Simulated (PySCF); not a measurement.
## Spin–spin coupling calculation, with input and output: C₄H₁₁OPSi

System: C₄H₁₁OPSi, SMILES [SiH3]P1CCOCC1.
Method: PBE0/pcSseg-1 indirect spin-spin coupling, non-relativistic, gas phase (PySCF 2.14.0).

The geometry comes from this level: GFN2-xTB.

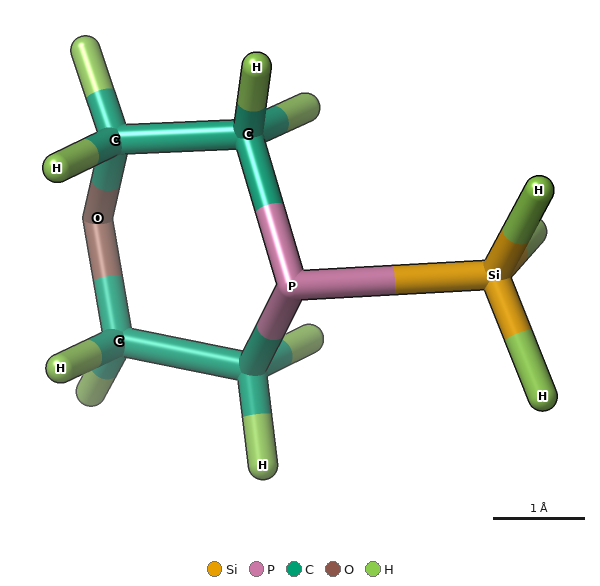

Figure 1. The input geometry (stick view, seen at a tilt).

Input file:
```
{"job": {"kind": "j", "xc": "PBE0", "basis": "pcSseg-1"}, "charge": 0, "multiplicity": 1}
Si     2.605415     0.773275    -0.194936
P      0.774514     0.234224     0.978205
C      0.280563    -1.340241     0.107196
C     -1.211694    -1.584006     0.334812
O     -2.028504    -0.603605    -0.257530
C     -1.880748     0.668388     0.325193
C     -0.496849     1.276930     0.096079
H      2.411163     0.709788    -1.648257
H      3.655938    -0.168667     0.185235
H      2.970598     2.138597     0.176573
H      0.855255    -2.170518     0.522670
H      0.477746    -1.271726    -0.965797
H     -1.413867    -1.635458     1.417197
H     -1.515743    -2.527902    -0.126469
H     -2.649956     1.289306    -0.142693
H     -2.080814     0.609699     1.407519
H     -0.291967     1.318610    -0.976806
H     -0.469811     2.289622     0.503500
```

The first line tells a small driver script what to run in PySCF; the rest is the geometry in Å.

Run as:
```bash
OMP_NUM_THREADS=1 python <driver script> task.json out
```

What the program printed:
```
coarse grid: 15504 points
cycle   1  E = -864.4093808504  dE =  7.014e-01  |g| = 5.489e-01  |ddm| = 3.770e+00
cycle   2  E = -864.3581080104  dE =  5.127e-02  |g| = 7.671e-01  |ddm| = 1.242e+00
cycle   3  E = -864.4683562744  dE = -1.102e-01  |g| = 7.329e-02  |ddm| = 8.400e-01
cycle   4  E = -864.4692131879  dE = -8.569e-04  |g| = 2.836e-02  |ddm| = 8.147e-02
cycle   5  E = -864.4693893968  dE = -1.762e-04  |g| = 9.216e-03  |ddm| = 3.292e-02
cycle   6  E = -864.4694095753  dE = -2.018e-05  |g| = 1.770e-03  |ddm| = 1.163e-02
cycle   7  E = -864.4694103619  dE = -7.866e-07  |g| = 4.090e-04  |ddm| = 2.489e-03
final grid: 138984 points
cycle   8  E = -864.5238426749  dE = -3.820e-05  |g| = 1.121e-02  |ddm| = 3.169e-02
cycle   9  E = -864.5238139569  dE =  2.872e-05  |g| = 1.662e-02  |ddm| = 1.926e-02
cycle  10  E = -864.5238678001  dE = -5.384e-05  |g| = 9.993e-04  |ddm| = 1.217e-02
cycle  11  E = -864.5238680102  dE = -2.101e-07  |g| = 2.562e-04  |ddm| = 1.273e-03
cycle  12  E = -864.5238680238  dE = -1.362e-08  |g| = 8.339e-05  |ddm| = 3.902e-04
cycle  13  E = -864.5238680256  dE = -1.796e-09  |g| = 2.199e-05  |ddm| = 1.369e-04
cycle  14  E = -864.5238680257  dE = -1.180e-10  |g| = 4.634e-06  |ddm| = 2.882e-05
```

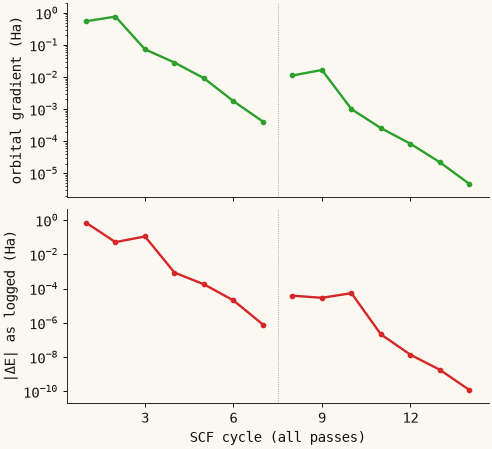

Figure 2. Convergence of the self-consistent field: orbital gradient and size of the energy change against the SCF cycle. The dotted line marks the change from a coarse to the final integration grid. The first 7 cycles use a coarse grid, the final grid takes over at cycle 8, and the field converges after 14 cycles in all.

```
converged SCF energy = -864.5238680257

Indirect spin-spin couplings (Hz)
  i      j    bonds     total        FC       PSO       DSO        SD
  0 Si   1 P    1     42.480    42.680     9.338    -0.094    -9.444
  0 Si   2 C    2      1.649     1.378     0.215    -0.016     0.072
  0 Si   3 C    3     -4.534    -4.532    -0.039     0.035     0.001
  0 Si   4 O    4      0.657     0.669     0.015    -0.018    -0.010
  0 Si   5 C    3     -4.535    -4.533    -0.039     0.035     0.001
  0 Si   6 C    2      1.656     1.385     0.215    -0.016     0.072
  0 Si   7 H    1   -192.027  -192.084     0.624    -0.221    -0.345
  0 Si   8 H    1   -195.890  -195.930     0.600    -0.208    -0.352
  0 Si   9 H    1   -195.915  -195.954     0.599    -0.208    -0.352
  0 Si  10 H    3      0.382     0.253     0.051     0.026     0.052
  0 Si  11 H    3     -5.200    -5.240     0.126    -0.155     0.069
  0 Si  12 H    4      0.324     0.354    -0.141     0.189    -0.078
  0 Si  13 H    4     -1.603    -1.645    -0.148     0.171     0.019
  0 Si  14 H    4     -1.601    -1.642    -0.148     0.171     0.019
  0 Si  15 H    4      0.323     0.353    -0.141     0.189    -0.078
  0 Si  16 H    3     -5.205    -5.245     0.126    -0.155     0.069
  0 Si  17 H    3      0.383     0.253     0.051     0.026     0.052
  1 P    2 C    1      3.280    -4.420     0.188     0.264     7.248
  1 P    3 C    2      3.860     4.176    -0.205     0.068    -0.179
  1 P    4 O    3     -5.200    -5.484     0.309     0.004    -0.029
  1 P    5 C    2      3.871     4.188    -0.205     0.068    -0.179
  1 P    6 C    1      3.242    -4.457     0.188     0.264     7.247
  1 P    7 H    2      0.008     0.135     0.070    -0.276     0.080
  1 P    8 H    2     19.864    20.257    -0.321    -0.146     0.074
  1 P    9 H    2     19.888    20.281    -0.322    -0.146     0.074
  1 P   10 H    2      6.870     6.517    -0.047    -0.018     0.418
  1 P   11 H    2     -8.702    -7.932    -0.394    -0.029    -0.347
  1 P   12 H    3      5.752     5.737    -0.069     0.258    -0.174
  1 P   13 H    3     21.301    21.315     0.400    -0.544     0.130
  1 P   14 H    3     21.296    21.311     0.400    -0.545     0.130
  1 P   15 H    3      5.767     5.753    -0.069     0.258    -0.175
  1 P   16 H    2     -8.696    -7.927    -0.393    -0.029    -0.347
  1 P   17 H    2      6.902     6.549    -0.047    -0.018     0.418
  2 C    3 C    1     47.488    47.948    -0.732     0.272         -
  2 C    4 O    2     -1.548    -1.679     0.148    -0.017         -
  2 C    5 C    3      1.376     1.415    -0.059     0.020         -
  2 C    6 C    2     -0.669    -0.696    -0.029     0.056         -
  2 C    7 H    3      2.663     2.637    -0.093     0.119         -
  2 C    8 H    3      0.075     0.079    -0.056     0.052         -
  2 C    9 H    3      6.324     6.574     0.091    -0.340         -
  2 C   10 H    1    144.117   141.992     1.115     1.010         -
  2 C   11 H    1    148.233   146.167     0.971     1.095         -
  2 C   12 H    2      0.020     0.016    -0.033     0.036         -
  2 C   13 H    2     -1.479    -1.437    -0.012    -0.031         -
  2 C   14 H    4     -0.938    -0.864     0.282    -0.357         -
  2 C   15 H    4      0.659     0.657     0.089    -0.087         -
  2 C   16 H    3      1.555     1.428    -0.055     0.182         -
  2 C   17 H    3      5.020     5.159     0.250    -0.389         -
  3 C    4 O    1     13.178    13.452    -0.130    -0.144         -
  3 C    5 C    2     -2.823    -2.531    -0.294     0.001         -
  3 C    6 C    3      1.371     1.410    -0.059     0.020         -
  3 C    7 H    4     -0.159    -0.129     0.068    -0.098         -
  3 C    8 H    4     -0.337    -0.261     0.082    -0.157         -
  3 C    9 H    4      1.277     1.408     0.131    -0.262         -
  3 C   10 H    2     -2.097    -2.180     0.045     0.038         -
  3 C   11 H    2     -4.784    -4.797    -0.051     0.064         -
  3 C   12 H    1    154.308   152.991     0.179     1.138         -
  3 C   13 H    1    159.388   158.157     0.181     1.050         -
  3 C   14 H    3      7.817     7.931     0.448    -0.562         -
  3 C   15 H    3      3.034     2.972    -0.057     0.118         -
  3 C   17 H    4     -0.174    -0.075     0.257    -0.356         -
  4 O    5 C    1     13.177    13.452    -0.132    -0.144         -
  4 O    6 C    2     -1.542    -1.672     0.148    -0.017         -
  4 O   10 H    3     -3.509    -3.716    -0.019     0.226         -
  4 O   11 H    3     -0.729    -0.593    -0.065    -0.071         -
  4 O   12 H    2     -2.202    -1.737    -0.533     0.068         -
  4 O   13 H    2    -11.045   -10.492    -0.561     0.008         -
  4 O   14 H    2    -11.038   -10.485    -0.561     0.008         -
  4 O   15 H    2     -2.201    -1.736    -0.534     0.069         -
  4 O   16 H    3     -0.729    -0.593    -0.065    -0.071         -
  4 O   17 H    3     -3.509    -3.716    -0.019     0.226         -
  5 C    6 C    1     47.488    47.948    -0.733     0.272         -
  5 C    7 H    4     -0.160    -0.130     0.068    -0.098         -
  5 C    8 H    4      1.277     1.408     0.131    -0.262         -
  5 C    9 H    4     -0.339    -0.264     0.082    -0.157         -
  5 C   10 H    4     -0.174    -0.074     0.257    -0.356         -
  5 C   12 H    3      3.033     2.972    -0.057     0.118         -
  5 C   13 H    3      7.819     7.933     0.448    -0.562         -
  5 C   14 H    1    159.390   158.159     0.181     1.050         -
  5 C   15 H    1    154.288   152.971     0.179     1.138         -
  5 C   16 H    2     -4.793    -4.805    -0.051     0.064         -
  5 C   17 H    2     -2.102    -2.186     0.045     0.038         -
  6 C    7 H    3      2.668     2.642    -0.093     0.119         -
  6 C    8 H    3      6.319     6.568     0.091    -0.340         -
  6 C    9 H    3      0.069     0.074    -0.056     0.052         -
  6 C   10 H    3      5.020     5.159     0.250    -0.389         -
  6 C   11 H    3      1.554     1.426    -0.055     0.182         -
  6 C   12 H    4      0.660     0.658     0.089    -0.087         -
  6 C   13 H    4     -0.938    -0.864     0.282    -0.357         -
  6 C   14 H    2     -1.470    -1.428    -0.011    -0.031         -
  6 C   15 H    2      0.021     0.018    -0.033     0.036         -
  6 C   16 H    1    148.221   146.154     0.971     1.096         -
  6 C   17 H    1    144.121   141.996     1.115     1.010         -
  7 H    8 H    2     -1.048     0.061     0.824    -1.932         -
  7 H    9 H    2     -1.044     0.065     0.825    -1.934         -
  7 H   10 H    4     -0.309    -0.176     0.261    -0.395         -
  7 H   11 H    4      0.607    -0.007    -1.186     1.800         -
  7 H   13 H    5     -0.193    -0.115     0.403    -0.480         -
  7 H   14 H    5     -0.193    -0.116     0.403    -0.480         -
  7 H   16 H    4      0.603    -0.011    -1.187     1.800         -
  7 H   17 H    4     -0.310    -0.177     0.261    -0.394         -
  8 H    9 H    2     -5.467    -4.248     0.932    -2.152         -
  8 H   10 H    4      0.182    -0.054    -0.449     0.685         -
  8 H   11 H    4     -0.261    -0.201    -0.172     0.113         -
  8 H   12 H    5     -0.242     0.012     0.395    -0.649         -
  8 H   13 H    5     -0.345    -0.176     0.464    -0.633         -
  8 H   14 H    5      0.419     0.823     0.694    -1.098         -
  8 H   15 H    5     -0.559    -0.125     0.531    -0.965         -
  8 H   16 H    4     -0.704     0.060     0.440    -1.204         -
  8 H   17 H    4     -1.167    -0.432     0.622    -1.357         -
  9 H   10 H    4     -1.167    -0.432     0.622    -1.357         -
  9 H   11 H    4     -0.702     0.062     0.440    -1.204         -
  9 H   12 H    5     -0.560    -0.125     0.531    -0.965         -
  9 H   13 H    5      0.419     0.823     0.694    -1.098         -
  9 H   14 H    5     -0.346    -0.176     0.464    -0.634         -
  9 H   15 H    5     -0.242     0.012     0.394    -0.649         -
  9 H   16 H    4     -0.263    -0.203    -0.172     0.111         -
  9 H   17 H    4      0.178    -0.058    -0.449     0.685         -
 10 H   11 H    2    -12.935   -13.322     2.115    -1.727         -
 10 H   12 H    3      0.672     0.491     0.164     0.017         -
 10 H   13 H    3      2.483     2.360     0.192    -0.070         -
 10 H   14 H    5      0.231     0.559     1.465    -1.793         -
 10 H   15 H    5     -0.274    -0.044     0.846    -1.077         -
 10 H   16 H    4     -0.818    -0.521     1.048    -1.344         -
 10 H   17 H    4      1.414     1.951     1.359    -1.896         -
 11 H   12 H    3      9.978    10.243     2.193    -2.458         -
 11 H   13 H    3      2.522     2.394     0.174    -0.045         -
 11 H   15 H    5     -0.320    -0.058     1.185    -1.447         -
 11 H   16 H    4      0.325    -0.166    -1.373     1.864         -
 11 H   17 H    4     -0.819    -0.522     1.048    -1.344         -
 12 H   13 H    2    -12.304   -12.320     1.860    -1.844         -
 12 H   14 H    4     -0.624    -0.393     1.398    -1.629         -
 12 H   15 H    4      0.430    -0.046    -1.728     2.204         -
 12 H   16 H    5     -0.320    -0.058     1.185    -1.447         -
 12 H   17 H    5     -0.274    -0.043     0.846    -1.076         -
 13 H   14 H    4     -0.278    -0.030     1.713    -1.961         -
 13 H   15 H    4     -0.624    -0.393     1.398    -1.629         -
 13 H   17 H    5      0.232     0.560     1.465    -1.793         -
 14 H   15 H    2    -12.315   -12.331     1.859    -1.843         -
 14 H   16 H    3      2.524     2.396     0.174    -0.046         -
 14 H   17 H    3      2.484     2.361     0.193    -0.070         -
 15 H   16 H    3      9.975    10.240     2.194    -2.459         -
 15 H   17 H    3      0.672     0.491     0.164     0.017         -
 16 H   17 H    2    -12.935   -13.322     2.115    -1.727         -
```

Results in brief:

| quantity | value |
| --- | --- |
| outcome | converged |
| total energy | −864.523868 hartree |
| HOMO | −6.76 eV |
| LUMO | 0.34 eV |
| dipole moment | 0.37 D |
| hardware | 1 CPU thread, shared host |
| wall time | 1.7 min |
| peak memory | 0.92 GiB |

Remarks:

Settings chosen away from the usual ones: PBE0/pcSseg-1.

Hardware used: one thread of Arm Neoverse V1. The machine was shared with other jobs.
